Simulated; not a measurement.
# CH5BO: molecular dynamics, part 2 of 2

The plan is to follow the molecule's vibrations and see whether its bonds hold. The start is relaxed first. Runs: 250 steps of 0.5 fs under a Nosé-Hoover thermostat at 300 K; 250 steps of 1 fs under a Langevin thermostat at 300 K. SMILES of the start: BOC.

RKS PBE0-D4/6-31G. Earlier steps stand in the parts before.

## (6) What the atoms did

One step in 18; energies are changes from step 0:

```tsv
time (fs)	T (K)	potential energy change (meV/atom)	conserved energy change (meV/atom)
0.0	300	0.0	0.00
9.0	51	24.6	0.27
18.0	196	11.1	0.13
27.0	116	20.0	0.21
36.0	207	13.0	0.11
45.0	196	16.6	0.22
54.0	131	26.0	0.29
63.0	285	14.4	0.11
72.0	116	35.1	0.39
81.0	405	12.4	0.16
90.0	159	42.9	0.43
99.0	523	14.9	0.13
108.0	231	50.0	0.62
117.0	346	46.7	0.52
125.0	635	24.9	0.30
```

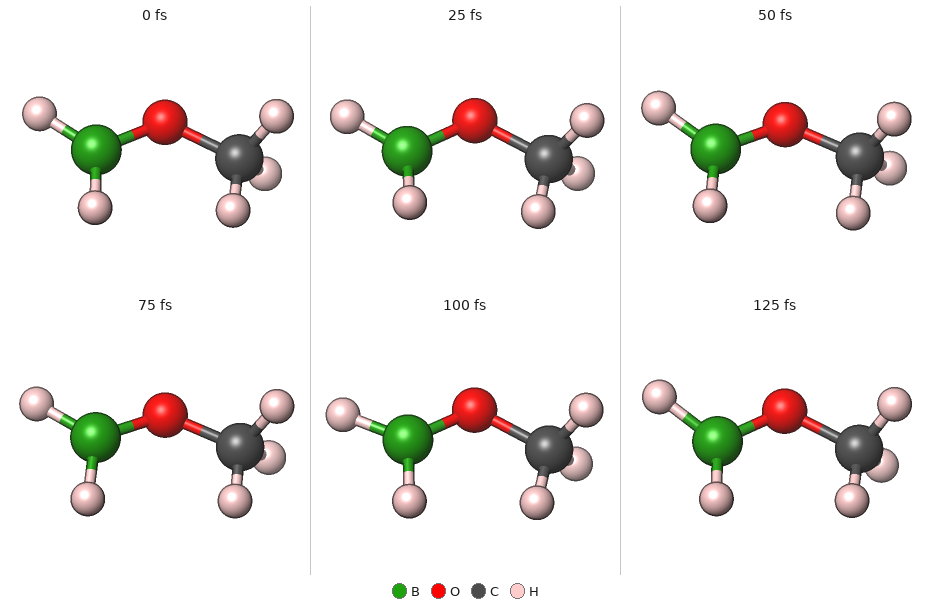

Six frames of the run, seen from a chosen angle. Sticks join atoms within a bonding distance in each frame.

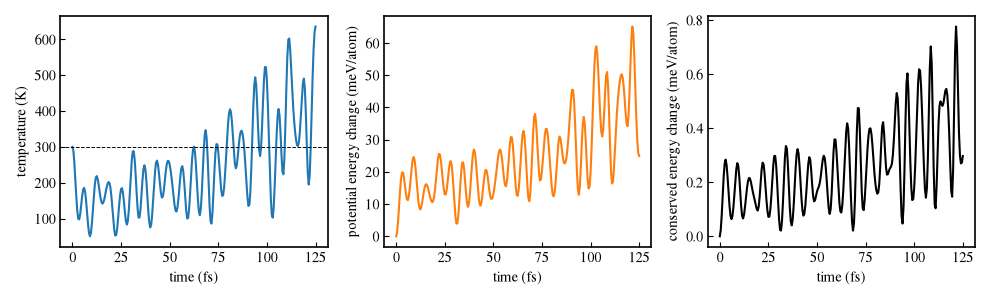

Traces against time; each panel has its own scale. The dashed line is the set temperature.

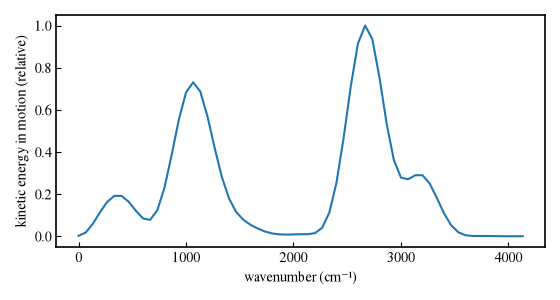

Power spectrum of the mass-weighted velocities; a run of 125 fs resolves no finer than about 530 cm⁻¹.

Maxima of the velocity power spectrum (cm⁻¹, relative height; resolution about 530 cm⁻¹): 1070 (73), 2670 (100), 3200 (29).

## (7) Positions and forces

Extended XYZ, with forces in eV/Å:

```xyz
8
time_fs=15.5 T=142 dE=0.1296
B    -0.653    0.826   -0.855    1.653    1.739   -1.443
O     0.538    0.451   -0.280   -0.595    0.382   -0.479
C     0.570   -0.640    0.654    0.180   -0.135    0.391
H    -1.622    0.281   -0.561   -1.192   -0.585    0.309
H    -0.602    1.751   -1.725   -0.046   -1.107    1.155
H    -0.430   -1.079    0.738    0.062   -0.125    0.181
H     1.276   -1.385    0.283    0.007   -0.008    0.076
H     0.907   -0.256    1.627   -0.068   -0.161   -0.190
8
time_fs=31.0 T=287 dE=0.0315
B    -0.639    0.834   -0.863   -0.602    0.546   -0.267
O     0.528    0.458   -0.296    0.180   -0.850    0.614
C     0.571   -0.655    0.670   -0.027    0.301   -0.420
H    -1.669    0.291   -0.537    0.112    0.018   -0.142
H    -0.608    1.752   -1.643    0.041   -0.255    0.149
H    -0.411   -1.148    0.770    0.247    0.213   -0.112
H     1.320   -1.363    0.315   -0.006   -0.049   -0.023
H     0.885   -0.247    1.625    0.054    0.076    0.202
8
time_fs=47.0 T=179 dE=0.1508
B    -0.639    0.878   -0.876   -1.265   -2.350    1.268
O     0.497    0.410   -0.283    0.108    0.863   -0.459
C     0.607   -0.631    0.665   -0.326   -0.790    0.731
H    -1.757    0.294   -0.678    1.255    0.621   -0.057
H    -0.543    1.750   -1.584    0.218    1.500   -1.132
H    -0.354   -1.146    0.772   -0.070   -0.119    0.048
H     1.360   -1.359    0.351    0.039    0.163   -0.120
H     0.889   -0.237    1.651    0.041    0.112   -0.279
8
time_fs=62.5 T=301 dE=0.1004
B    -0.648    0.881   -0.901    0.076    0.612    0.087
O     0.480    0.418   -0.291   -0.118   -0.447    0.273
C     0.614   -0.666    0.697   -0.112    0.572   -0.711
H    -1.730    0.374   -0.667    0.296    0.132   -0.214
H    -0.460    1.890   -1.593   -0.314   -0.882    0.358
H    -0.310   -1.252    0.861    0.263    0.374   -0.196
H     1.422   -1.290    0.322   -0.032   -0.267    0.051
H     0.945   -0.173    1.605   -0.060   -0.094    0.353
8
time_fs=78.0 T=187 dE=0.2514
B    -0.642    0.871   -0.868    1.253    1.711   -2.118
O     0.479    0.409   -0.273    0.720    1.045   -0.436
C     0.619   -0.638    0.668   -0.105   -0.252    0.675
H    -1.665    0.376   -0.724   -1.374   -0.658    0.494
H    -0.515    1.809   -1.764   -0.046   -1.293    1.549
H    -0.343   -1.129    0.739   -0.332   -0.547    0.405
H     1.373   -1.350    0.319   -0.013    0.167    0.025
H     0.913   -0.232    1.659   -0.103   -0.173   -0.594
8
time_fs=94.0 T=494 dE=0.1031
B    -0.645    0.826   -0.885   -0.074   -0.100    1.058
O     0.531    0.471   -0.283   -0.571   -1.098    0.350
C     0.567   -0.658    0.664    0.240    0.118    0.054
H    -1.674    0.312   -0.495    0.183    0.021   -0.411
H    -0.563    1.725   -1.621   -0.109    0.431   -0.630
H    -0.390   -1.201    0.829    0.264    0.598   -0.476
H     1.320   -1.354    0.301    0.033   -0.135   -0.136
H     0.909   -0.271    1.619    0.034    0.165    0.191
8
time_fs=109.5 T=358 dE=0.3071
B    -0.643    0.837   -0.854   -0.656   -3.571    1.896
O     0.548    0.461   -0.278   -0.460    0.559   -0.215
C     0.565   -0.635    0.648    0.370   -0.191    0.760
H    -1.668    0.106   -0.616    1.053    1.009   -0.070
H    -0.664    1.607   -1.629    0.084    2.458   -1.953
H    -0.446   -1.006    0.726   -0.440   -0.446    0.231
H     1.215   -1.435    0.273    0.038    0.288    0.086
H     0.895   -0.297    1.656    0.009   -0.106   -0.735
8
time_fs=125.0 T=635 dE=0.1993
B    -0.627    0.803   -0.894   -1.074    2.211   -0.210
O     0.515    0.463   -0.273    0.189   -0.651    0.201
C     0.576   -0.649    0.670   -0.858   -0.033   -0.719
H    -1.692    0.263   -0.616    0.516   -0.043   -0.382
H    -0.583    1.905   -1.517   -0.059   -1.486    0.310
H    -0.452   -1.071    0.868    1.053    0.380   -0.123
H     1.236   -1.384    0.226    0.058   -0.410    0.041
H     1.032   -0.235    1.543    0.175    0.034    0.883
```

Reading of run 1. Against a set 300 K the second half averages 315 K with a spread of 126 K. The conserved energy strays from its start by at most 0.78 meV/atom, 3.3 % of the mean kinetic energy, fair for a step of 0.5 fs. The bonding pattern survives the run.

## (8) Run 2

250 steps of 1 fs under a Langevin thermostat at 300 K, from the relaxed start.

The input, input.yaml:

```yaml
crystal:
  periodic: [false, false, false]
  atoms:
    - { symbol: B, position_ang: [-0.642335, 0.846855, -0.880909] }
    - { symbol: O, position_ang: [0.509538, 0.442979, -0.276549] }
    - { symbol: C, position_ang: [0.589727, -0.647699, 0.667959] }
    - { symbol: H, position_ang: [-1.678754, 0.286405, -0.639011] }
    - { symbol: H, position_ang: [-0.555408, 1.764008, -1.638593] }
    - { symbol: H, position_ang: [-0.394273, -1.099216, 0.833779] }
    - { symbol: H, position_ang: [1.279914, -1.393773, 0.269886] }
    - { symbol: H, position_ang: [0.98369, -0.25656, 1.607738] }
basis:
  gaussian: { orbitals: "6-31G" }
hamiltonian:
  xc: pbe0
  dispersion: d4
md:
  timestep: 1.0
  n_steps: 250
  ensemble: nvt_langevin
  temperature: 300.0
  initial_velocities: maxwell_boltzmann
  seed: 454966
  friction: 0.001
scf:
  lower_state_search: "off"
```

Launch:

```
$ dft run input.yaml --threads 1 --pin off --max-ram 2048MiB --backend cpu --events-out ev --progress --plain --runs-dir out
```

Standard output, cut to the lines that bear on the results:

```text
Warning: RAYON_NUM_THREADS=1 ignored (pool sized by the plan → 1); use --threads N
[...]
Functional definition: PBE0
[...]
536 factors; integrals over basis functions are off by at most 2.1e-4 eV
[...]
mean field -3836.40483196 eV, -140.9852771658 hartree, gradient 9.4e-6 eV, S^2 0.000000; 0 other end points of the search recorded, 0 dependent functions left out
[...]
reference -3836.40484795 eV, -140.9852777536 hartree; 12, 12 occupied and 25, 25 virtual orbitals, 536 factors
md step     0: t =     0.00 fs  T =   262.5 K  F+E_penalty+E_count = -3836.47572052 eV  E_kin = 0.271446 eV  (12 SCF iters)
[...]
md step    18: t =    18.00 fs  T =   164.0 K  F+E_penalty+E_count = -3836.36657747 eV  E_kin = 0.169550 eV  (19 SCF iters, 3 dispersion substeps)
[...]
md step    36: t =    36.00 fs  T =   156.5 K  F+E_penalty+E_count = -3836.33731724 eV  E_kin = 0.161866 eV  (20 SCF iters, 3 dispersion substeps)
[...]
md step    54: t =    54.00 fs  T =   169.3 K  F+E_penalty+E_count = -3836.37039422 eV  E_kin = 0.175086 eV  (20 SCF iters, 3 dispersion substeps)
[...]
md step    71: t =    71.00 fs  T =   161.8 K  F+E_penalty+E_count = -3836.37939062 eV  E_kin = 0.167285 eV  (19 SCF iters, 3 dispersion substeps)
md step    72: t =    72.00 fs  T =   143.1 K  F+E_penalty+E_count = -3836.36067913 eV  E_kin = 0.147952 eV  (20 SCF iters, 3 dispersion substeps)
```

## (9) The output, continued: dynamics from the start

The log, continued, cut to the lines that bear on the results:

```text
md step    73: t =    73.00 fs  T =   140.6 K  F+E_penalty+E_count = -3836.35239117 eV  E_kin = 0.145438 eV  (20 SCF iters, 3 dispersion substeps)
[...]
md step    97: t =    97.00 fs  T =   235.4 K  F+E_penalty+E_count = -3836.39459229 eV  E_kin = 0.243435 eV  (20 SCF iters, 3 dispersion substeps)
[...]
md step   121: t =   121.00 fs  T =   203.2 K  F+E_penalty+E_count = -3836.30523648 eV  E_kin = 0.210163 eV  (19 SCF iters, 3 dispersion substeps)
[...]
md step   145: t =   145.00 fs  T =   240.1 K  F+E_penalty+E_count = -3836.32263249 eV  E_kin = 0.248248 eV  (19 SCF iters, 3 dispersion substeps)
[...]
md step   169: t =   169.00 fs  T =   207.4 K  F+E_penalty+E_count = -3836.28118304 eV  E_kin = 0.214487 eV  (20 SCF iters, 3 dispersion substeps)
md step   170: t =   170.00 fs  T =   205.1 K  F+E_penalty+E_count = -3836.27836585 eV  E_kin = 0.212117 eV  (20 SCF iters, 3 dispersion substeps)
```

## (10) The output, continued: dynamics from the start

Output, continued, cut to the lines that bear on the results:

```text
md step   171: t =   171.00 fs  T =   232.0 K  F+E_penalty+E_count = -3836.30047878 eV  E_kin = 0.239935 eV  (19 SCF iters, 3 dispersion substeps)
[...]
md step   191: t =   191.00 fs  T =   307.6 K  F+E_penalty+E_count = -3836.32841945 eV  E_kin = 0.318134 eV  (19 SCF iters, 3 dispersion substeps)
[...]
md step   211: t =   211.00 fs  T =   335.7 K  F+E_penalty+E_count = -3836.37344058 eV  E_kin = 0.347102 eV  (20 SCF iters, 3 dispersion substeps)
[...]
md step   231: t =   231.00 fs  T =   286.5 K  F+E_penalty+E_count = -3836.29625123 eV  E_kin = 0.296234 eV  (20 SCF iters, 3 dispersion substeps)
[...]
md step   249: t =   249.00 fs  T =   275.9 K  F+E_penalty+E_count = -3836.25818062 eV  E_kin = 0.285253 eV  (20 SCF iters, 3 dispersion substeps)
[...]
md step   250: t =   250.00 fs  T =   288.5 K  F+E_penalty+E_count = -3836.27419235 eV  E_kin = 0.298352 eV  (20 SCF iters, 3 dispersion substeps)
Total energy: -3836.27420841 eV, -140.9804768390 hartree
Atom 0 at    -0.880997     0.468757    -1.181564 Å, force    -0.234066    -0.616097     0.658795 eV/Å
Atom 1 at     0.159363     0.582726    -0.286410 Å, force    -0.693782     0.371359    -0.107818 eV/Å
Atom 2 at     1.551778     0.284686    -0.645511 Å, force    -1.567207     0.797860    -0.303981 eV/Å
Atom 3 at    -0.679751    -0.127112    -2.219975 Å, force    -0.097617     0.391259     0.011255 eV/Å
Atom 4 at    -2.004366     0.821975    -0.814686 Å, force     0.894246    -0.100767    -0.255596 eV/Å
Atom 5 at     1.773500     1.027864    -1.417444 Å, force     0.651738    -0.521870    -0.141161 eV/Å
Atom 6 at     2.124195     0.473634     0.238178 Å, force     0.523760    -0.053397     0.495335 eV/Å
Atom 7 at     1.576676    -0.748171    -0.958914 Å, force     0.522928    -0.268347    -0.356829 eV/Å
Dipole moment:     0.416676    -0.075302    -0.157870 e Å
Checks for a lower state left out: stability, starts, cluster_reference, orbital_swaps, neighbouring_geometries, increment
```

Wall time 3.6 min (1 thread of Arm Neoverse V1, shared host); peak memory 0.08 GiB.

## (11) The trajectory

The trajectory, every 18 steps (energies from step 0):

```tsv
time (fs)	T (K)	potential energy change (meV/atom)
0.0	262	0.0
18.0	164	13.6
36.0	157	17.3
54.0	169	13.2
72.0	143	14.4
90.0	202	13.6
108.0	217	15.6
126.0	185	24.2
144.0	207	23.5
162.0	209	23.5
180.0	272	19.3
198.0	382	9.2
216.0	255	24.6
234.0	349	16.3
250.0	289	25.2
```

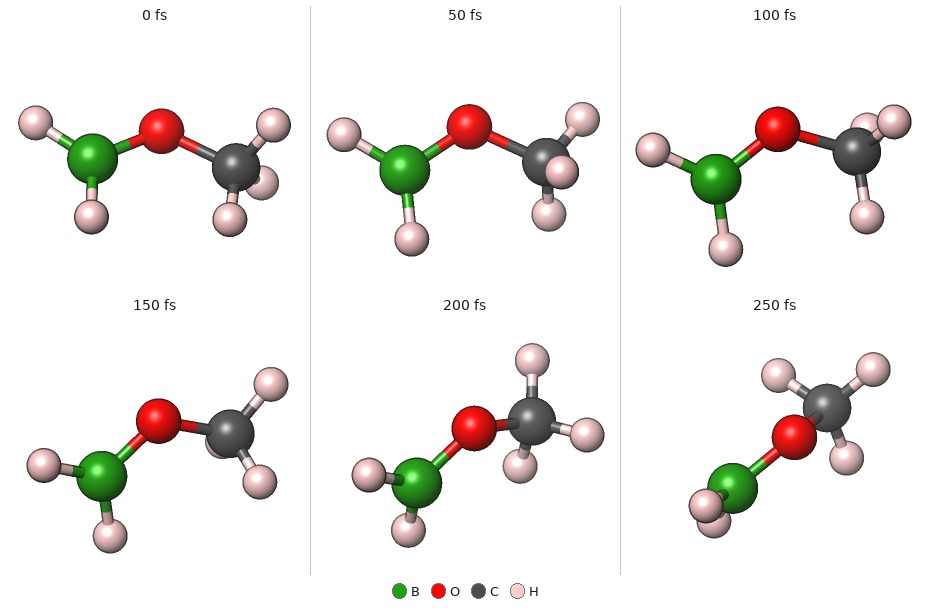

Six frames of the run, seen from a chosen angle. Sticks join atoms within a bonding distance in each frame.

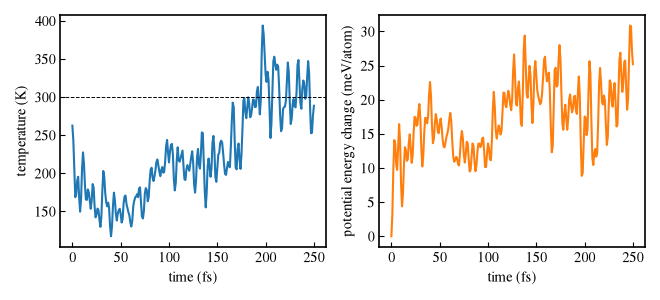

Time series of the run, each on its own scale. The dashed line is the set temperature.

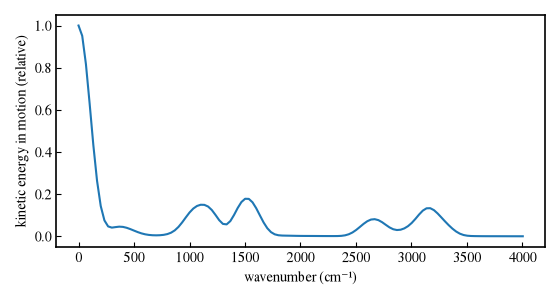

Power spectrum of the mass-weighted velocities; a run of 250 fs resolves no finer than about 270 cm⁻¹.

## (12) Snapshots as a file

Positions (Å) and forces (eV/Å):

```xyz
8
time_fs=31.0 T=177 dE=0.1024
B    -0.674    0.738   -0.947    0.336   -0.381    0.647
O     0.469    0.535   -0.203   -0.425    0.237   -0.416
C     0.668   -0.636    0.645    0.514    0.449   -1.447
H    -1.597   -0.025   -0.821   -0.003   -0.011   -0.062
H    -0.716    1.671   -1.675    0.117    0.202   -0.072
H    -0.174   -0.774    1.282   -0.634   -0.269    0.685
H     0.828   -1.479   -0.021   -0.201   -0.404    0.065
H     1.592   -0.473    1.168    0.295    0.178    0.601
8
time_fs=62.0 T=138 dE=0.1339
B    -0.714    0.608   -0.968   -0.653   -0.469   -0.017
O     0.407    0.554   -0.199    0.157    0.115    0.510
C     0.779   -0.615    0.594    0.060    0.256   -1.136
H    -1.406   -0.398   -1.039    0.193    0.324   -0.082
H    -1.046    1.625   -1.526    0.406   -0.209    0.199
H     0.295   -0.658    1.532   -0.898    0.516    1.223
H     0.479   -1.509    0.071    0.203   -0.511   -0.410
H     1.836   -0.571    0.792    0.532   -0.019   -0.287
8
time_fs=94.0 T=201 dE=0.1145
B    -0.720    0.507   -1.029    0.639   -0.877    1.187
O     0.338    0.550   -0.151   -0.166    0.852   -0.633
C     0.960   -0.571    0.510   -0.188    0.380   -1.470
H    -1.204   -0.569   -1.204   -0.208   -0.208   -0.329
H    -1.147    1.502   -1.462   -0.040    0.598   -0.287
H     0.956   -0.329    1.547    0.278   -0.138    0.937
H     0.395   -1.448    0.267   -0.542   -0.895    0.268
H     1.952   -0.724    0.083    0.227    0.289    0.327
8
time_fs=125.0 T=214 dE=0.1605
B    -0.692    0.442   -1.051   -1.132   -0.386   -0.194
O     0.290    0.598   -0.132    0.622    0.539   -0.168
C     1.117   -0.501    0.308    0.427    0.151    0.145
H    -1.002   -0.719   -1.319    0.087    0.597   -0.219
H    -1.311    1.418   -1.479    0.617   -0.614    0.347
H     1.663   -0.200    1.189    0.048    0.450    0.442
H     0.482   -1.327    0.600   -0.038   -0.590   -0.311
H     1.895   -0.749   -0.434   -0.629   -0.148   -0.041
8
time_fs=156.0 T=227 dE=0.1676
B    -0.751    0.435   -1.049    0.445   -1.045    0.308
O     0.290    0.645   -0.206   -0.218    0.264   -0.198
C     1.238   -0.380    0.115    0.607   -0.843    0.213
H    -0.843   -0.627   -1.568   -0.034   -0.353   -0.377
H    -1.568    1.228   -1.139   -0.780    1.183   -0.203
H     1.961    0.130    0.758    0.190   -0.425   -0.093
H     0.751   -1.212    0.668    0.191    0.531   -0.137
H     1.739   -0.850   -0.772   -0.400    0.688    0.486
8
time_fs=188.0 T=296 dE=0.1502
B    -0.812    0.463   -1.090   -1.280   -0.305    0.133
O     0.221    0.640   -0.237   -0.190    0.363    0.028
C     1.370   -0.217   -0.124    0.971    0.780   -0.584
H    -0.870   -0.592   -1.708    0.032    0.559   -0.121
H    -1.735    1.293   -1.057    0.891   -0.611   -0.162
H     2.198    0.512    0.048   -0.244   -0.888   -0.091
H     1.255   -0.860    0.750    0.037   -0.151   -0.154
H     1.556   -0.781   -1.079   -0.216    0.252    0.952
8
time_fs=219.0 T=287 dE=0.1544
B    -0.836    0.469   -1.139    0.351   -0.996   -0.051
O     0.161    0.649   -0.245    0.858   -0.426    0.534
C     1.460    0.004   -0.378    0.717    0.616   -1.616
H    -0.640   -0.247   -2.065    0.016   -0.068   -0.471
H    -1.883    0.866   -0.865   -0.884    0.747    0.126
H     2.148    0.744   -0.839   -0.264   -0.234    0.318
H     1.875   -0.272    0.574   -0.252   -0.086    0.680
H     1.483   -0.877   -1.064   -0.542    0.447    0.481
8
time_fs=250.0 T=289 dE=0.2015
B    -0.881    0.469   -1.182   -0.234   -0.616    0.659
O     0.159    0.583   -0.286   -0.694    0.371   -0.108
C     1.552    0.285   -0.645   -1.567    0.798   -0.304
H    -0.680   -0.127   -2.220   -0.098    0.391    0.011
H    -2.004    0.822   -0.815    0.894   -0.101   -0.256
H     1.774    1.028   -1.417    0.652   -0.522   -0.141
H     2.124    0.474    0.238    0.524   -0.053    0.495
H     1.577   -0.748   -0.959    0.523   -0.268   -0.357
```

On run 2: Against a set 300 K the second half averages 269 K, going from 214 to 289 K over that half. No bond forms or breaks.

## (13) Outcome

What follows sums up all 2 parts.

| quantity | value |
| --- | --- |
| relaxation of the start | 13 moves, 1.201 eV lower |
| run 1: length | 250 steps of 0.5 fs |
| run 1: temperature, first and last step | 300 and 635 K |
| run 1: temperature, second half | mean 315 K, from 86 to 635 K |
| run 1: potential energy, second half | +32 meV/atom from this run's first step |
| run 1: largest change of the conserved energy | 0.78 meV/atom |
| run 1: bonds formed or broken | 0 |
| run 2: length | 250 steps of 1 fs |
| run 2: temperature, first and last step | 262 and 289 K |
| run 2: temperature, second half | mean 269 K, from 155 to 394 K |
| run 2: potential energy, second half | +20 meV/atom from this run's first step |
| run 2: bonds formed or broken | 0 |

What this shows: Mean temperatures of the second halves: 315 K, 269 K. No bond formed or broke in any run. A run of 250 fs with 8 atoms shows the motion but fixes no equilibrium value. The nuclei move classically, without zero-point motion, which matters most for hydrogen. The basis is very small, so the numbers are rough.
